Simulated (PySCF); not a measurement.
Atomic calculation for S⁺

System: S⁺, configuration 1s2 2s2 2p6 3s1 3p3 3d1, multiplicity 6.
Method: unrestricted BHandHLYP, aug-cc-pwCVQZ, non-relativistic, point nucleus (PySCF).

Summary:

- outcome: converged
- total energy: −396.998357 hartree
- kinetic energy: 396.588128 hartree
- ⟨S²⟩: 8.750
- ⟨L²⟩: 6.02
- SCF iterations: 6
- hardware: 1 CPU thread, shared host
- CPU time: 4.4 s (integrals apart)

Remarks:

This is not the ground configuration of the species.

Input:
```python
from pyscf import gto, scf, dft, mp, cc
import basis_set_exchange as bse
mol = gto.M(atom="S 0 0 0", charge=1, spin=5, symmetry="D2h",
            basis=gto.basis.parse(bse.get_basis("aug-cc-pwCVQZ", elements=["S"], fmt="nwchem")))
mf = dft.UKS(mol, xc="BHANDHLYP")
mf.irrep_nelec = {'Ag': (3, 2), 'B1g': (1, 0), 'B1u': (2, 1), 'B2u': (2, 1), 'B3u': (2, 1)}
mf.kernel()
```

The script is an equivalent of what the driver set up; the driver started from orbitals of its own, so the log can be shorter than this script's would be, and it computed the properties (radii, ⟨L²⟩, response) afterwards. It held the occupations shell by shell, which the script's counts by irreducible representation don't always enforce.

Log (extracts):
```
damping factor = 0
level_shift factor = 0
DIIS = <class 'pyscf.scf.diis.CDIIS'>
diis_start_cycle = 1
diis_space = 10
diis_damp = 0
SCF conv_tol = 1e-09
SCF conv_tol_grad = None
number electrons alpha = 10  beta = 5
XC functionals = BHANDHLYP
    A. D. Becke.,  J. Chem. Phys. 98, 1372 (1993)
    Defined through Gaussian implementation.
cycle= 1 E= -396.998299930374  delta_E= -0.00484  |g|= 0.013  |ddm|= 0.603
cycle= 2 E= -396.998354918533  delta_E= -5.5e-05  |g|= 0.00174  |ddm|= 0.0482
cycle= 3 E= -396.99835663818  delta_E= -1.72e-06  |g|= 0.000507  |ddm|= 0.00915
cycle= 4 E= -396.998356703213  delta_E= -6.5e-08  |g|= 7.56e-05  |ddm|= 0.00162
cycle= 5 E= -396.998356711721  delta_E= -8.51e-09  |g|= 1.65e-05  |ddm|= 0.000353
cycle= 6 E= -396.998356712193  delta_E= -4.72e-10  |g|= 1.98e-06  |ddm|= 8.16e-05
converged SCF energy = -396.998356712193  <S^2> = 8.7500467  2S+1 = 6.0000156
```

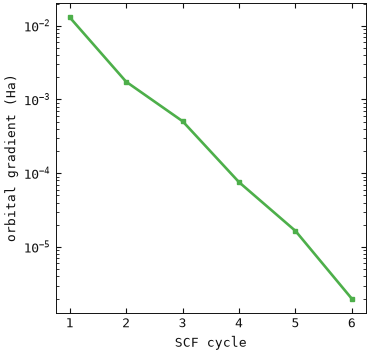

**Figure 1.** Convergence: orbital gradient against the SCF cycle. The residual falls at every step. It goes from 0.013 to 2.0×10⁻⁶ in 6 steps.

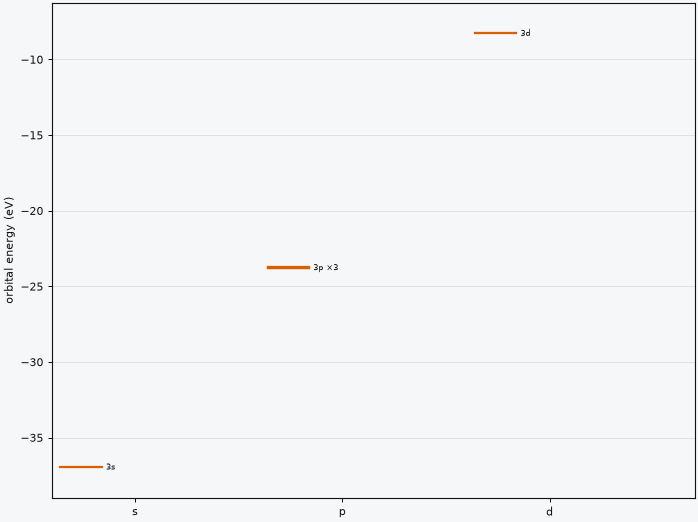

**Figure 2.** Orbital energies of the mean field, from the top down to −37.0 eV, by angular momentum, α spin at the left of each column and β at the right; ×n counts the orbitals under one label. Empty levels that the record names by l alone aren't drawn. The highest filled orbital is 3d α at −8.28 eV, the lowest empty one s β at −23.1 eV.

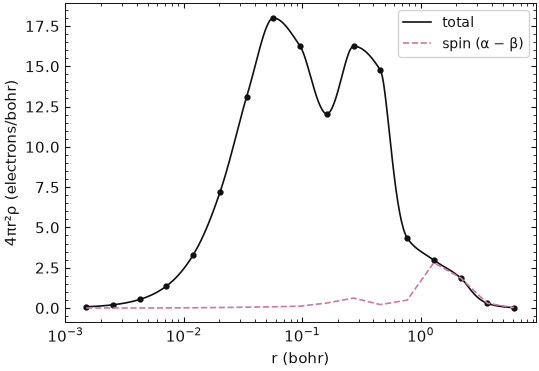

**Figure 3.** Spherically averaged radial density 4πr²ρ of the mean field and its spin part; markers are the stored points, which are sparse, and the line is a monotone interpolation between them. The largest stored value is 18.0 electrons/bohr at r = 0.057 bohr. Root-mean-square radii of the shells: 1s 0.113, 2p 0.493, 2s 0.521, 3s 1.71, 3p 1.94, 3d 2.99 bohr.
